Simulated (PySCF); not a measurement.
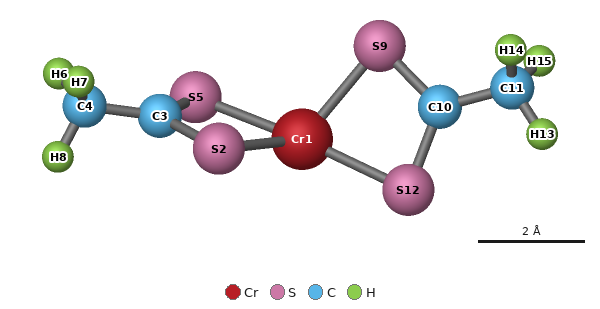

The structure (ball-and-stick view, seen at a tilt; atoms are numbered from 1 in the order of the input). Sticks mark near contacts. Bond lengths as drawn: Cr–S 2.31 to 2.37 Å, C–C 1.47 Å, C–H 1.09 Å and C–S 1.68 to 1.71 Å.

# Energy and gradient calculation, with input and output: C$_{4}$H$_{6}$CrS$_{4}$ (charge +1) (part 1 of 2)

System: C$_{4}$H$_{6}$CrS$_{4}$, charge +1, multiplicity 4.
Method: HF/STO-3G, UHF (PySCF 2.14.0).

The geometry comes from this level: GFN2-xTB. Figures and captions count atoms from 1; the log counts them from 0 in places.

The input (calc.py)
```python
# CC1[S][Cr+]2([S]C(C)=[S]->2)<-[S]=1
from pyscf import gto, scf

mol = gto.Mole()
mol.atom = '''
Cr       0.002650       0.994550      -0.155910
S       -1.522810      -0.456280      -1.107720
C       -2.650700       0.162050       0.009450
C       -4.052660      -0.280690       0.047450
S       -2.010470       1.326340       1.042280
H       -4.540670       0.055910       0.959810
H       -4.114870      -1.366130      -0.038740
H       -4.597270       0.130000      -0.807480
S        1.549080      -0.006860       1.233970
C        2.656720       0.153470      -0.052390
C        4.052280      -0.300140       0.042760
S        1.996930       0.866000      -1.425360
H        4.590150      -0.097850      -0.880640
H        4.083000      -1.371180       0.255890
H        4.558620       0.190840       0.876630
'''
mol.verbose = 4
mol.basis = 'sto-3g'
mol.spin = 3
mol.charge = 1
mol.max_memory = 9920
mol.build()

calc0 = scf.UHF(mol)
calc0 = calc0.density_fit(auxbasis='def2-universal-jkfit')
calc0.kernel()
if not calc0.converged:
    calc0 = calc0.newton().run(calc0.mo_coeff, calc0.mo_occ)

etot = calc0.e_tot
print('E(%s) = %.9f' % ('HF', etot))
grad = calc0.nuc_grad_method().kernel()
dip = calc0.dip_moment()
pop, q = calc0.mulliken_pop()
```

Command:
```bash
OMP_NUM_THREADS=8 python calc.py
```

Log
```
PySCF version 2.14.0

[INPUT] num. atoms = 15
[INPUT] num. electrons = 117
[INPUT] charge = 1
[INPUT] spin (= nelec alpha-beta = 2S) = 3
[INPUT] symmetry False subgroup None
[INPUT] Mole.unit = angstrom
[INPUT] Symbol           X                Y                Z      unit          X                Y                Z       unit  Magmom
[INPUT]  1 Cr     0.002650000000   0.994550000000  -0.155910000000 AA    0.005007774230   1.879427117186  -0.294627200081 Bohr   0.0
[INPUT]  2 S     -1.522810000000  -0.456280000000  -1.107720000000 AA   -2.877693839749  -0.862244236117  -2.093287422703 Bohr   0.0
[INPUT]  3 C     -2.650700000000   0.162050000000   0.009450000000 AA   -5.009097038385   0.306230118486   0.017857911877 Bohr   0.0
[INPUT]  4 C     -4.052660000000  -0.280690000000   0.047450000000 AA   -7.658417475980  -0.530427225904   0.089667504611 Bohr   0.0
[INPUT]  5 S     -2.010470000000   1.326340000000   1.042280000000 AA   -3.799237681654   2.506419348056   1.969623745112 Bohr   0.0
[INPUT]  6 H     -4.540670000000   0.055910000000   0.959810000000 AA   -8.580622722029   0.105654587624   1.813778031619 Bohr   0.0
[INPUT]  7 H     -4.114870000000  -1.366130000000  -0.038740000000 AA   -7.775977338189  -2.581611550552  -0.073207990066 Bohr   0.0
[INPUT]  8 H     -4.597270000000   0.130000000000  -0.807480000000 AA   -8.687581220679   0.245664396193  -1.525916051064 Bohr   0.0
[INPUT]  9 S      1.549080000000  -0.006860000000   1.233970000000 AA    2.927336945041  -0.012963521215   2.331865345930 Bohr   0.0
[INPUT] 10 C      2.656720000000   0.153470000000  -0.052390000000 AA    5.020473189654   0.290016268337  -0.099002751666 Bohr   0.0
[INPUT] 11 C      4.052280000000  -0.300140000000   0.042760000000 AA    7.657699380053  -0.567182399027   0.080804689086 Bohr   0.0
[INPUT] 12 S      1.996930000000   0.866000000000  -1.425360000000 AA    3.773650789928   1.636502823873  -2.693540028910 Bohr   0.0
[INPUT] 13 H      4.590150000000  -0.097850000000  -0.880640000000 AA    8.674126370672  -0.184909701289  -1.664168414337 Bohr   0.0
[INPUT] 14 H      4.083000000000  -1.371180000000   0.255890000000 AA    7.715751766599  -2.591154667481   0.483562018015 Bohr   0.0
[INPUT] 15 H      4.558620000000   0.190840000000   0.876630000000 AA    8.614543305965   0.360635333612   1.656590612577 Bohr   0.0

nuclear repulsion = 1073.87686505027
number of shells = 46
number of NR pGTOs = 240
number of NR cGTOs = 80
basis = sto-3g
ecp = {}

******** <class 'pyscf.df.df_jk.DFUHF'> ********
method = DFUHF
initial guess = minao
damping factor = 0
level_shift factor = 0
DIIS = <class 'pyscf.scf.diis.CDIIS'>
diis_start_cycle = 1
diis_space = 8
diis_damp = 0
SCF conv_tol = 1e-09
SCF conv_tol_grad = None
SCF max_cycles = 50
direct_scf = False
number electrons alpha = 60  beta = 57
Set gradient conv threshold to 3.16228e-05
******** <class 'pyscf.df.df.DF'> ********
auxbasis = def2-universal-jkfit
init E= -2758.02060700314
  alpha nocc = 60  HOMO = -0.112712019732626  LUMO = -0.105687931003447
  beta  nocc = 57  HOMO = -0.398666411941315  LUMO = -0.137977488950131

WARN: HOMO -0.112712019732626 >= LUMO -0.137977488950131

cycle= 1 E= -2757.8831617657  delta_E= 0.137  |g|= 0.619  |ddm|= 4.02
  alpha nocc = 60  HOMO = -0.386073467538117  LUMO = 0.0235383907836081
  beta  nocc = 57  HOMO = -0.383492206640768  LUMO = -0.0941787348008597
  HOMO = -0.383492206641  LUMO = -0.0941787348009  gap/eV = 7.87262
cycle= 2 E= -2758.12732622851  delta_E= -0.244  |g|= 0.393  |ddm|=  1.5
  alpha nocc = 60  HOMO = -0.406295490886662  LUMO = 0.14232561136778
  beta  nocc = 57  HOMO = -0.408485388309628  LUMO = 0.000573617060264597
  HOMO = -0.406295490887  LUMO = 0.000573617060265  gap/eV = 11.07147
cycle= 3 E= -2758.23818731521  delta_E= -0.111  |g|= 0.0757  |ddm|= 0.572
  alpha nocc = 60  HOMO = -0.411446969717885  LUMO = 0.151305816685857
  beta  nocc = 57  HOMO = -0.419617215922485  LUMO = -0.00202954445758274
  HOMO = -0.411446969718  LUMO = -0.00202954445758  gap/eV = 11.14082
cycle= 4 E= -2758.25087755978  delta_E= -0.0127  |g|= 0.0309  |ddm|= 0.266
  alpha nocc = 60  HOMO = -0.410812285080917  LUMO = 0.136840237152135
  beta  nocc = 57  HOMO = -0.418186069773043  LUMO = -0.00294893854895517
  HOMO = -0.410812285081  LUMO = -0.00294893854896  gap/eV = 11.09853
cycle= 5 E= -2758.252920891  delta_E= -0.00204  |g|= 0.022  |ddm|= 0.0765
  alpha nocc = 60  HOMO = -0.410921694274387  LUMO = 0.146769567814752
  beta  nocc = 57  HOMO = -0.417950072751005  LUMO = -0.00297398009451588
  HOMO = -0.410921694274  LUMO = -0.00297398009452  gap/eV = 11.10082
cycle= 6 E= -2758.25461567099  delta_E= -0.00169  |g|= 0.0153  |ddm|= 0.0803
  alpha nocc = 60  HOMO = -0.410962376359484  LUMO = 0.149078557507677
  beta  nocc = 57  HOMO = -0.418155912894403  LUMO = -0.00242310285020353
  HOMO = -0.410962376359  LUMO = -0.0024231028502  gap/eV = 11.11692
cycle= 7 E= -2758.25587268996  delta_E= -0.00126  |g|= 0.011  |ddm|= 0.0773
  alpha nocc = 60  HOMO = -0.410994402002436  LUMO = 0.151323153451798
  beta  nocc = 57  HOMO = -0.418029339689951  LUMO = -0.00284010147653901
  HOMO = -0.410994402002  LUMO = -0.00284010147654  gap/eV = 11.10644
cycle= 8 E= -2758.25690867806  delta_E= -0.00104  |g|= 0.00543  |ddm|= 0.108
  alpha nocc = 60  HOMO = -0.410785174421731  LUMO = 0.150133762272021
  beta  nocc = 57  HOMO = -0.417744403912597  LUMO = -0.00333865870356753
  HOMO = -0.410785174422  LUMO = -0.00333865870357  gap/eV = 11.08718
cycle= 9 E= -2758.25709625693  delta_E= -0.000188  |g|= 0.00297  |ddm|= 0.0448
  alpha nocc = 60  HOMO = -0.410669285565369  LUMO = 0.149964387977947
  beta  nocc = 57  HOMO = -0.417722964837199  LUMO = -0.00329955239342616
  HOMO = -0.410669285565  LUMO = -0.00329955239343  gap/eV = 11.08510
cycle= 10 E= -2758.25714507022  delta_E= -4.88e-05  |g|= 0.00231  |ddm|= 0.0171
  alpha nocc = 60  HOMO = -0.410663136938465  LUMO = 0.149854863750216
  beta  nocc = 57  HOMO = -0.417735046064317  LUMO = -0.00334486997180738
  HOMO = -0.410663136938  LUMO = -0.00334486997181  gap/eV = 11.08369
cycle= 11 E= -2758.25717590154  delta_E= -3.08e-05  |g|= 0.00192  |ddm|= 0.0118
  alpha nocc = 60  HOMO = -0.410678104336471  LUMO = 0.149556727690359
  beta  nocc = 57  HOMO = -0.417752968015911  LUMO = -0.00340134068544939
  HOMO = -0.410678104336  LUMO = -0.00340134068545  gap/eV = 11.08257
cycle= 12 E= -2758.25720496224  delta_E= -2.91e-05  |g|= 0.00153  |ddm|= 0.0137
  alpha nocc = 60  HOMO = -0.410710795252197  LUMO = 0.149583136857232
  beta  nocc = 57  HOMO = -0.417778230779147  LUMO = -0.00333709992770792
  HOMO = -0.410710795252  LUMO = -0.00333709992771  gap/eV = 11.08520
cycle= 13 E= -2758.25723107034  delta_E= -2.61e-05  |g|= 0.00108  |ddm|= 0.0169
  alpha nocc = 60  HOMO = -0.410716401404483  LUMO = 0.149849993292391
  beta  nocc = 57  HOMO = -0.417754467044499  LUMO = -0.00338310675472109
  HOMO = -0.410716401404  LUMO = -0.00338310675472  gap/eV = 11.08410
cycle= 14 E= -2758.25724412838  delta_E= -1.31e-05  |g|= 0.000824  |ddm|= 0.0123
  alpha nocc = 60  HOMO = -0.410746531379895  LUMO = 0.149991105406014
  beta  nocc = 57  HOMO = -0.417750662718912  LUMO = -0.00332719473470089
  HOMO = -0.41074653138  LUMO = -0.0033271947347  gap/eV = 11.08644
cycle= 15 E= -2758.2572504848  delta_E= -6.36e-06  |g|= 0.00064  |ddm|= 0.00818
  alpha nocc = 60  HOMO = -0.410761060944668  LUMO = 0.15009893098248
  beta  nocc = 57  HOMO = -0.417724794542185  LUMO = -0.00337888517099028
  HOMO = -0.410761060945  LUMO = -0.00337888517099  gap/eV = 11.08543
cycle= 16 E= -2758.25725427184  delta_E= -3.79e-06  |g|= 0.000525  |ddm|= 0.00599
  alpha nocc = 60  HOMO = -0.410783006502006  LUMO = 0.150163637824638
  beta  nocc = 57  HOMO = -0.417693663270851  LUMO = -0.00340562552238111
  HOMO = -0.410783006502  LUMO = -0.00340562552238  gap/eV = 11.08530
cycle= 17 E= -2758.25725737411  delta_E= -3.1e-06  |g|= 0.000399  |ddm|= 0.00582
  alpha nocc = 60  HOMO = -0.410813099243391  LUMO = 0.150159946079892
  beta  nocc = 57  HOMO = -0.417666652224293  LUMO = -0.00345192980531883
  HOMO = -0.410813099243  LUMO = -0.00345192980532  gap/eV = 11.08486
cycle= 18 E= -2758.25725979142  delta_E= -2.42e-06  |g|= 0.000243  |ddm|= 0.00689
  alpha nocc = 60  HOMO = -0.410823624615156  LUMO = 0.150138926630597
  beta  nocc = 57  HOMO = -0.41765338918968  LUMO = -0.00346375930806542
  HOMO = -0.410823624615  LUMO = -0.00346375930807  gap/eV = 11.08483
cycle= 19 E= -2758.25726055207  delta_E= -7.61e-07  |g|= 0.00015  |ddm|= 0.00423
  alpha nocc = 60  HOMO = -0.410824800502119  LUMO = 0.150120047143448
  beta  nocc = 57  HOMO = -0.417658367554816  LUMO = -0.00346247840057035
  HOMO = -0.410824800502  LUMO = -0.00346247840057  gap/eV = 11.08489
cycle= 20 E= -2758.25726072945  delta_E= -1.77e-07  |g|= 0.000106  |ddm|= 0.00175
  alpha nocc = 60  HOMO = -0.410820826312151  LUMO = 0.150115608812465
  beta  nocc = 57  HOMO = -0.417660627834918  LUMO = -0.00345933924292519
  HOMO = -0.410820826312  LUMO = -0.00345933924293  gap/eV = 11.08487
cycle= 21 E= -2758.25726078363  delta_E= -5.42e-08  |g|= 8.86e-05  |ddm|= 0.000585
  alpha nocc = 60  HOMO = -0.410816002897083  LUMO = 0.150111175618981
  beta  nocc = 57  HOMO = -0.417663327478042  LUMO = -0.00345900300230517
  HOMO = -0.410816002897  LUMO = -0.00345900300231  gap/eV = 11.08475
cycle= 22 E= -2758.25726082532  delta_E= -4.17e-08  |g|= 7.4e-05  |ddm|= 0.000456
  alpha nocc = 60  HOMO = -0.410810684732627  LUMO = 0.150106382640571
  beta  nocc = 57  HOMO = -0.417667533167718  LUMO = -0.0034547117784236
  HOMO = -0.410810684733  LUMO = -0.00345471177842  gap/eV = 11.08472
cycle= 23 E= -2758.25726086894  delta_E= -4.36e-08  |g|= 6.07e-05  |ddm|= 0.000569
  alpha nocc = 60  HOMO = -0.41080739907382  LUMO = 0.150109325776568
  beta  nocc = 57  HOMO = -0.417668888312804  LUMO = -0.00345520058762516
  HOMO = -0.410807399074  LUMO = -0.00345520058763  gap/eV = 11.08462
cycle= 24 E= -2758.2572608909  delta_E= -2.2e-08  |g|= 5.54e-05  |ddm|= 0.000339
  alpha nocc = 60  HOMO = -0.41080618009793  LUMO = 0.150110180958518
  beta  nocc = 57  HOMO = -0.417670208455493  LUMO = -0.00345196110231294
  HOMO = -0.410806180098  LUMO = -0.00345196110231  gap/eV = 11.08467
cycle= 25 E= -2758.2572609106  delta_E= -1.97e-08  |g|= 5.18e-05  |ddm|= 0.000298
  alpha nocc = 60  HOMO = -0.410805202033036  LUMO = 0.150112069902061
  beta  nocc = 57  HOMO = -0.417671186648103  LUMO = -0.00345214271183281
  HOMO = -0.410805202033  LUMO = -0.00345214271183  gap/eV = 11.08464
cycle= 26 E= -2758.25726093787  delta_E= -2.73e-08  |g|= 4.72e-05  |ddm|= 0.000432
  alpha nocc = 60  HOMO = -0.410804278323043  LUMO = 0.150115697647378
```

Timing: the PySCF run behind this (15 atoms in its input) took 7.5 s of wall time on 8 threads of Intel Xeon Platinum 8488C (Sapphire Rapids). The host was shared with other jobs.
